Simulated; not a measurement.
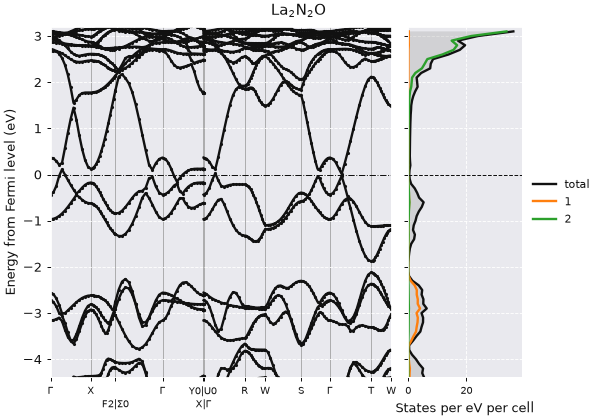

Band structure and density of states. Energies are counted from the Fermi level. The partial curves are projected on Löwdin-orthogonalised atomic shells.

Calculation on La$_{2}$N$_{2}$O, space group Immm, 5 atoms in the cell; a = 4.98 Å, b = 4.98 Å, c = 4.98 Å, α = 136.32°, β = 98.87°, γ = 97.04°.

Method: DFT PBE, scalar-relativistic, plane waves, PAW, no spin polarisation, 12×12×12 k mesh.

Assign each number in the legend. The candidates: La 4f, O 2p.

1 is O 2p; 2 is La 4f.

Metal, semiconductor or insulator?

A metal: 2 bands cross the Fermi level along this path.

The structure is an invented one, so it need not be a known or stable phase.

Time and hardware: the PBE single point behind this (5 atoms in its input) took 68 s on one thread of Intel Xeon 6975P-C (Granite Rapids), with a peak memory of 1.1 GiB. The host was shared, so the time is rough. The program was a development build.
